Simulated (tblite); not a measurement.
# Geometry relaxation, with input and output: C₃H₁₁NSi₂ (part 1 of 2)

System: C₃H₁₁NSi₂, SMILES NC[SiH]1C[SiH2]C1.
Method: GFN2-xTB geometry optimisation, gas phase (tblite 0.8.0).

It belongs to a series of runs on one base structure; here: H on Si replaced by CH2NH2.

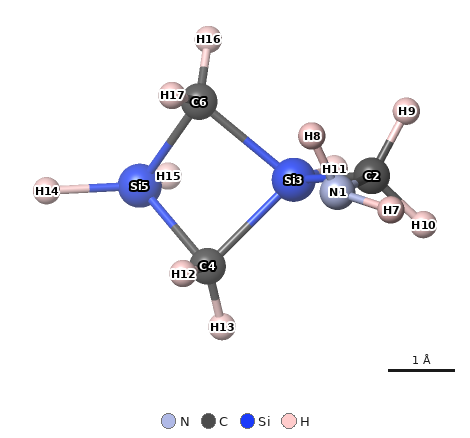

The structure as given in the input (ball-and-stick view, seen at a tilt; atoms are numbered from 1 in the order of the input). Bond lengths as drawn: C–H 1.08 to 1.13 Å, C–N 1.44 Å, C–Si 1.82 to 1.89 Å, H–N 1.05 to 1.06 Å and H–Si 1.45 to 1.49 Å.

## Key numbers

| quantity | value |
| --- | --- |
| outcome | converged |
| total energy | −499.1338 eV |
| hardware | 1 CPU thread, shared host |

## Input file
```
{"job": {"kind": "relax", "xc": "GFN2-xTB", "basis": "xTB"}, "charge": 0, "multiplicity": 1}
N      2.338400    -0.773300     0.451000
C      1.823700     0.557300     0.225800
Si     0.024400     0.704100     0.025200
C     -0.855600    -0.626100    -0.956600
Si    -2.336200    -0.216700     0.139300
C     -1.044200     0.103800     1.455900
H      3.355800    -0.741900     0.200500
H      2.325600    -1.066800     1.466400
H      2.134200     1.266400     1.043500
H      2.310500     0.958600    -0.684100
H     -0.428000     2.081600    -0.298700
H     -0.418200    -1.628800    -0.703200
H     -0.994200    -0.435400    -2.011000
H     -3.237800    -1.319000     0.401000
H     -2.976900     1.085900    -0.190000
H     -1.357700     0.892000     2.174900
H     -0.670800    -0.829800     1.899600
```

The first line tells a small driver script what to run in tblite; the rest is the geometry in Å.

Launched with:
```bash
OMP_NUM_THREADS=1 python <driver script> task.json out
```

## What the program printed
```
step      E/eV     max force
  0    -498.33005    2.626
  1    -498.53752    0.754
  2    -498.60738    0.708
  3    -498.73075    0.721
  4    -498.80425    0.695
  5    -498.83310    0.318
  6    -498.84896    0.302
  7    -498.86349    0.412
  8    -498.87867    0.472
  9    -498.89419    0.320
 10    -498.90737    0.240
 11    -498.91862    0.256
 12    -498.92810    0.247
 13    -498.93482    0.196
 14    -498.93920    0.183
 15    -498.94256    0.165
 16    -498.94591    0.145
 17    -498.95017    0.201
 18    -498.95571    0.248
 19    -498.96280    0.238
 20    -498.97185    0.268
 21    -498.98296    0.306
 22    -498.99496    0.282
 23    -499.00568    0.289
 24    -499.01378    0.211
 25    -499.01957    0.186
 26    -499.02399    0.161
 27    -499.02758    0.137
 28    -499.03048    0.143
 29    -499.03330    0.180
 30    -499.03582    0.182
 31    -499.03879    0.188
 32    -499.04131    0.111
 33    -499.04392    0.111
 34    -499.04569    0.138
 35    -499.04935    0.194
 36    -499.05328    0.207
 37    -499.05776    0.153
 38    -499.06142    0.136
 39    -499.06468    0.108
 40    -499.06791    0.122
 41    -499.07129    0.134
 42    -499.07475    0.143
 43    -499.07816    0.164
 44    -499.08112    0.134
 45    -499.08409    0.141
 46    -499.08725    0.134
 47    -499.09090    0.129
 48    -499.09365    0.126
 49    -499.09711    0.164
 50    -499.10090    0.220
 51    -499.10533    0.243
 52    -499.10831    0.229
 53    -499.11308    0.179
 54    -499.11572    0.099
 55    -499.11705    0.078
 56    -499.11828    0.094
 57    -499.11915    0.082
 58    -499.12073    0.073
 59    -499.12141    0.071
 60    -499.12204    0.057
 61    -499.12275    0.068
 62    -499.12362    0.062
 63    -499.12431    0.064
 64    -499.12478    0.044
 65    -499.12517    0.044
 66    -499.12570    0.071
 67    -499.12646    0.079
 68    -499.12727    0.085
 69    -499.12783    0.070
 70    -499.12818    0.044
 71    -499.12853    0.041
 72    -499.12897    0.043
 73    -499.12930    0.040
 74    -499.12969    0.037
 75    -499.12999    0.035
 76    -499.13031    0.038
 77    -499.13068    0.036
 78    -499.13104    0.040
 79    -499.13132    0.044
 80    -499.13151    0.030
 81    -499.13167    0.030
 82    -499.13188    0.026
 83    -499.13219    0.044
 84    -499.13243    0.051
 85    -499.13263    0.041
 86    -499.13280    0.027
 87    -499.13291    0.024
 88    -499.13297    0.016
 89    -499.13301    0.014
 90    -499.13306    0.014
 91    -499.13311    0.017
 92    -499.13318    0.021
 93    -499.13324    0.018
 94    -499.13329    0.019
 95    -499.13334    0.015
 96    -499.13339    0.020
 97    -499.13343    0.020
 98    -499.13347    0.013
 99    -499.13350    0.014
100    -499.13354    0.018
101    -499.13359    0.022
102    -499.13365    0.022
103    -499.13371    0.017
104    -499.13376    0.013
105    -499.13380    0.013
106    -499.13382    0.010
```

## Trajectory as extended XYZ (Å, eV, eV/Å), 13 of the 107 frames kept, from step=0 to step=106
```
17
Properties=species:S:1:pos:R:3:forces:R:3 step=0 energy=-498.33005
N     2.3384   -0.7733    0.4510    1.4490  -0.7940   0.7670
C     1.8237    0.5573    0.2258    2.2270   1.2970   0.5020
Si    0.0244    0.7041    0.0252   -0.8930   0.4190   0.0680
C    -0.8556   -0.6261   -0.9566    0.0010  -0.5250  -0.5240
Si   -2.3362   -0.2167    0.1393   -0.9740  -0.3240  -0.0670
C    -1.0442    0.1038    1.4559   -0.3360   0.8520   1.1430
H     3.3558   -0.7419    0.2005   -1.0450  -0.3150   0.3370
H     2.3256   -1.0668    1.4664   -0.2740   0.6050  -1.3690
H     2.1342    1.2664    1.0435   -0.0140  -0.2860  -0.4720
H     2.3105    0.9586   -0.6841   -0.1500  -0.2170   0.3440
H    -0.4280    2.0816   -0.2987    0.3220  -0.1590  -0.0630
H    -0.4182   -1.6288   -0.7032   -0.5100   0.9310  -0.6880
H    -0.9942   -0.4354   -2.0110    0.2320  -0.5470  -0.2060
H    -3.2378   -1.3190    0.4010   -0.3320  -0.1030  -0.0110
H    -2.9769    1.0859   -0.1900    0.0470  -0.5480  -0.0050
H    -1.3577    0.8920    2.1749    0.5090  -0.9790   0.0210
H    -0.6708   -0.8298    1.8996   -0.2580   0.6940   0.2210
17
Properties=species:S:1:pos:R:3:forces:R:3 step=9 energy=-498.89419
N     2.3888   -0.7482    0.4427    0.0040  -0.0300  -0.0310
C     1.9298    0.6271    0.2381    0.3050  -0.0370   0.0900
Si    0.0399    0.7034    0.0524    0.1740   0.0250   0.1680
C    -0.8943   -0.5836   -1.0023   -0.1780  -0.0850   0.1340
Si   -2.3945   -0.2974    0.1644   -0.0760   0.0360   0.0040
C    -1.0930    0.1545    1.5033   -0.0680  -0.0290  -0.0950
H     3.3827   -0.8369    0.2382   -0.1410   0.0610   0.1040
H     2.2488   -1.0287    1.4103   -0.0390   0.0730  -0.1540
H     2.2738    1.3033    1.0374   -0.0520  -0.0090  -0.0540
H     2.3856    1.0009   -0.6805   -0.0390  -0.0690  -0.0070
H    -0.3201    2.0784   -0.3310    0.0660   0.0470  -0.0300
H    -0.4828   -1.5739   -0.8087    0.0180   0.0300  -0.1080
H    -0.9896   -0.4771   -2.0806   -0.0390   0.1180   0.1800
H    -3.3619   -1.3801    0.4062    0.1590   0.1160  -0.0230
H    -3.0609    0.9602   -0.2210   -0.0790  -0.2430   0.0240
H    -1.3471    0.8623    2.2944    0.0200  -0.1380  -0.2360
H    -0.7123   -0.7521    1.9760   -0.0370   0.1350   0.0340
17
Properties=species:S:1:pos:R:3:forces:R:3 step=18 energy=-498.95571
N     2.4015   -0.7456    0.4255   -0.0290  -0.1030   0.0160
C     1.9777    0.6345    0.2347    0.0210  -0.1140  -0.0330
Si    0.0806    0.7015    0.0762    0.0250   0.0000   0.1060
C    -0.8898   -0.5629   -0.9741   -0.2370  -0.0350  -0.0630
Si   -2.4046   -0.3228    0.1756    0.0000  -0.0060   0.0430
C    -1.0990    0.1670    1.4960   -0.0960   0.0180  -0.0150
H     3.4038   -0.8497    0.3003   -0.0050   0.0430   0.0770
H     2.1717   -1.0337    1.3685    0.0160  -0.1040   0.0360
H     2.3384    1.3076    1.0282   -0.0080   0.0110  -0.0900
H     2.4135    0.9771   -0.7037    0.0030   0.0840   0.0080
H    -0.2290    2.0766   -0.3377   -0.0450   0.1150  -0.0140
H    -0.4865   -1.5679   -0.8832    0.0530   0.0120  -0.0300
H    -1.0358   -0.3674   -2.0273    0.0510   0.0530  -0.1320
H    -3.3382   -1.4298    0.4307    0.1720   0.0270   0.0090
H    -3.1943    0.8512   -0.2364    0.0740  -0.1250   0.0500
H    -1.3834    0.8933    2.2484    0.0170   0.0510   0.0210
H    -0.7337   -0.7169    2.0180   -0.0120   0.0730   0.0110
17
Properties=species:S:1:pos:R:3:forces:R:3 step=26 energy=-499.02399
N     2.4346   -0.8131    0.4293   -0.0010   0.0250   0.0670
C     1.9794    0.5546    0.2047    0.1200   0.0000   0.0430
Si    0.0832    0.7196    0.0858    0.1170   0.0610   0.0930
C    -0.9092   -0.4808   -1.0115   -0.0540  -0.0200  -0.0800
Si   -2.3923   -0.3785    0.1967    0.0080   0.0090  -0.0140
C    -1.1362    0.2588    1.4966    0.0800  -0.0210   0.0290
H     3.4505   -0.8359    0.4984   -0.1180  -0.0270  -0.0240
H     2.0667   -1.1687    1.3071   -0.0040   0.0510  -0.0490
H     2.3650    1.2626    0.9562   -0.0500  -0.0300   0.0610
H     2.4071    0.8842   -0.7457   -0.0300  -0.0520  -0.0200
H    -0.1516    2.1184   -0.3038   -0.0140   0.0840  -0.0210
H    -0.4677   -1.4724   -1.0712   -0.0230   0.0080   0.0250
H    -1.0698   -0.1465   -2.0283   -0.0950  -0.0190  -0.1070
H    -3.0959   -1.6149    0.5396    0.0100  -0.0270  -0.0190
H    -3.3543    0.6549   -0.2026    0.0380  -0.0570   0.0260
H    -1.4351    1.0422    2.1866   -0.0380   0.0010  -0.0680
H    -0.7817   -0.5725    2.1017    0.0540   0.0130   0.0600
17
Properties=species:S:1:pos:R:3:forces:R:3 step=35 energy=-499.04935
N     2.4173   -0.8392    0.4497   -0.0430  -0.0730   0.0240
C     1.9837    0.5305    0.2089    0.0450  -0.0420  -0.0170
Si    0.0906    0.7516    0.0668    0.1160  -0.0050   0.0850
C    -0.9256   -0.4117   -1.0593   -0.0440  -0.0810   0.0090
Si   -2.3514   -0.4277    0.2148   -0.0910   0.0000  -0.0200
C    -1.1142    0.2810    1.4933    0.0490   0.0270  -0.0350
H     3.4287   -0.8747    0.5725   -0.1940  -0.0120  -0.0050
H     1.9872   -1.2060    1.2924    0.0470   0.0330   0.0080
H     2.3766    1.2336    0.9601   -0.0400   0.0320  -0.0050
H     2.4177    0.8247   -0.7493    0.0330   0.0750   0.0060
H    -0.1085    2.1661   -0.2840   -0.0060   0.0630  -0.0260
H    -0.4723   -1.3946   -1.1545    0.0580  -0.0040  -0.0600
H    -1.1554   -0.0666   -2.0628    0.0150   0.0120   0.0420
H    -2.9529   -1.7128    0.5647   -0.0020  -0.0710  -0.0100
H    -3.4050    0.5227   -0.1519    0.0110  -0.0070   0.0480
H    -1.4782    1.1106    2.0926    0.0380  -0.0260   0.0160
H    -0.7454   -0.4754    2.1855    0.0080   0.0800  -0.0600
17
Properties=species:S:1:pos:R:3:forces:R:3 step=44 energy=-499.08112
N     2.2993   -0.8774    0.4782    0.0350  -0.1020   0.0160
C     1.9775    0.5194    0.2081   -0.0210  -0.0950   0.0660
Si    0.0970    0.8084    0.0156    0.0760  -0.0280   0.0610
C    -0.9294   -0.3698   -1.0919   -0.0280  -0.0090   0.0010
Si   -2.2928   -0.5206    0.2461   -0.0080   0.0800   0.0010
C    -1.0829    0.3361    1.4612    0.1070   0.0110  -0.0570
H     3.3024   -0.9988    0.6017   -0.0710   0.0420  -0.0680
H     1.8635   -1.1883    1.3412   -0.0640   0.0860  -0.0500
H     2.3552    1.1918    0.9942    0.0400   0.0600  -0.0590
H     2.4847    0.7950   -0.7222   -0.0550  -0.0110   0.1220
H    -0.0538    2.2398   -0.2902   -0.0240   0.0330  -0.0900
H    -0.4258   -1.3104   -1.2989    0.0200   0.0030   0.0090
H    -1.2507    0.0294   -2.0474    0.0090   0.0350  -0.0460
H    -2.7738   -1.8666    0.5610    0.0490  -0.0090   0.0340
H    -3.4363    0.3600   -0.0165   -0.0110  -0.0490  -0.0300
H    -1.4885    1.1907    1.9925   -0.0410  -0.0300   0.0750
H    -0.6525   -0.3265    2.2069   -0.0150  -0.0170   0.0150
17
Properties=species:S:1:pos:R:3:forces:R:3 step=53 energy=-499.11308
N     2.0723   -0.9713    0.5357    0.0530   0.0760   0.0330
C     1.9418    0.4533    0.2375   -0.0050  -0.0450   0.0120
Si    0.1188    0.9355   -0.0506    0.0480  -0.0300   0.1430
C    -0.9327   -0.2090   -1.1626   -0.1240  -0.0610   0.0190
Si   -2.1178   -0.6392    0.2897   -0.1330  -0.0490  -0.0160
C    -1.0275    0.4604    1.4194    0.0120   0.0380  -0.0640
H     3.0513   -1.2006    0.6967   -0.1190  -0.0300  -0.0080
H     1.5616   -1.2044    1.3838    0.0450   0.0650  -0.1070
H     2.3638    1.0932    1.0299    0.0230  -0.0090  -0.0600
H     2.5181    0.6503   -0.6696    0.0050  -0.0080   0.0570
H     0.0458    2.3548   -0.4314    0.0420   0.0230   0.0210
H    -0.4035   -1.0628   -1.5751    0.0090  -0.0120   0.0300
H    -1.3997    0.3009   -1.9997   -0.0410  -0.0050  -0.0130
H    -2.1819   -2.0605    0.6466    0.0600   0.0210  -0.0040
H    -3.5039   -0.1437    0.1924    0.1620  -0.0150  -0.0750
H    -1.5585    1.3054    1.8425   -0.0520   0.0630   0.0600
H    -0.5551   -0.0503    2.2544    0.0150  -0.0210  -0.0290
```

Hardware used: one thread of Intel Xeon at 2.5 GHz. The machine was shared with other jobs.
